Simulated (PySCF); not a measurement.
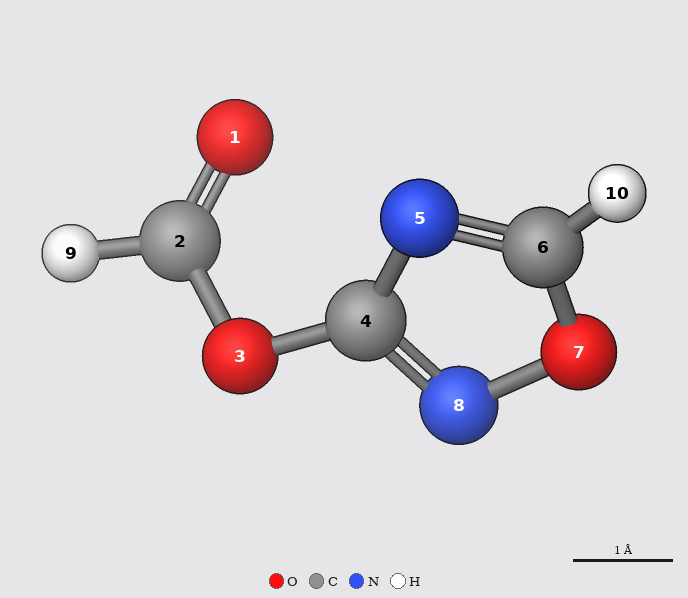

Atoms carry their numbers in the input. Geometry: a distorted geometry made from a computed GFN2-xTB structure, not a minimum.

Q: What is the geometry at N8?

A: N8 has 2 neighbours (C4 at 1.33, O7 at 1.41 Å); the arrangement is bent.

Q: What is the geometry at O3?

A: O3 has 2 neighbours (C2 at 1.44, C4 at 1.37 Å); the arrangement is bent.

Q: What is the geometry at C6?

A: C6 has 3 neighbours (N5 at 1.29, O7 at 1.29, H10 at 1.01 Å); the arrangement is trigonal planar.

Q: What is the geometry at O7?

A: O7 has 2 neighbours (C6 at 1.29, N8 at 1.41 Å); the arrangement is bent.

Q: What is the dihedral angle O3–C4–N8–O7?

A: 178° in size, that is anti.

Cost: the PBE0/pcSseg-1 NMR shielding run behind this (10 atoms in its input) took 11 s on one thread (processor not recorded).
